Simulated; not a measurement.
**A correction line for r2SCAN0-D4/def2-TZVPP: atomisation energy**

The atomisation energy (no zero-point term) in kJ/mol of 6 Al-containing radicals: x at r2SCAN0-D4/def2-TZVPP, y at CCSD(T)/CBS estimate. Shapes, held fixed at every level: PBE0-D4/def2-TZVP. Flexible molecules stand in one conformer, not always the lowest. Programs: an electronic-structure code.

| molecule | x (kJ/mol) | y (kJ/mol) |
| --- | --- | --- |
| AlH(CH2)(CH3) | 3012 | 3011 |
| C2H5AlCl (SMILES C[CH2][Al][Cl]) | 3168 | 3167 |
| Al(CH2)(CH3)F | 3302 | ? |
| C2H6AlS (SMILES [CH3][Al][S]C) | 3428 | 3431 |
| C2H6AlO (SMILES C[O][Al][CH3]) | 3582 | 3610 |
| Al(CH2)(CH3)(OH) | 3623 | 3652 |

Question: Fit y = c + s·x to the known rows and predict y for Al(CH2)(CH3)F.

Answer: 
1. Means of the 5 rows: x = 3362.60, y = 3374.2.
2. Σ(Δx)² = 281011, Σ(Δx·Δy) = 295447, so the slope is 295447/281011 = 1.0514.
3. Intercept: 3374.2 − (1.0514) × 3362.60 = -161.2. The largest residual of the fit is 12.
4. Al(CH2)(CH3)F: -161.2 + 1.0514 × 3302 = 3311 kJ/mol.

CCSD(T)/CBS estimate gives 3322 kJ/mol, so the prediction is off by -11 kJ/mol, within the largest residual. Uncorrected, r2SCAN0-D4/def2-TZVPP misses it by -20 kJ/mol, and the other rows by 12 on average. The line removes about 40 % of this miss. Left out in turn, the other rows are missed by 10 kJ/mol on average, hardly better than no correction. Open shells run unrestricted. The CBS estimate extrapolates MP2 from def2-TZVPP and def2-QZVPP and adds CCSD(T) − MP2 in the triple-zeta set, cores frozen.

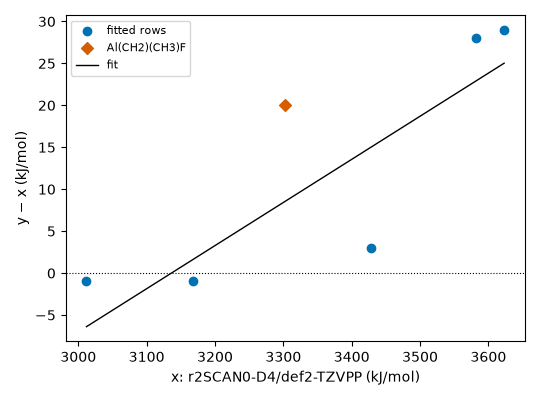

The correction y − x against x, with the fitted line and the withheld molecule.

Time and hardware: 6 of the runs behind this (r2SCAN0-D4/def2-TZVPP single point; inputs of 9 to 10 atoms) took 5 to 10 s of wall time each (median 7.5 s), on 2 to 4 threads of various AMD EPYC and Arm Neoverse processors (where recorded). Launch command of the longest: `dft run in.yaml --threads 2 --pin off --events-out ev --progress --plain --max-ram 31744MiB --backend cpu`. Some hosts were shared with other jobs. The program was a development build.
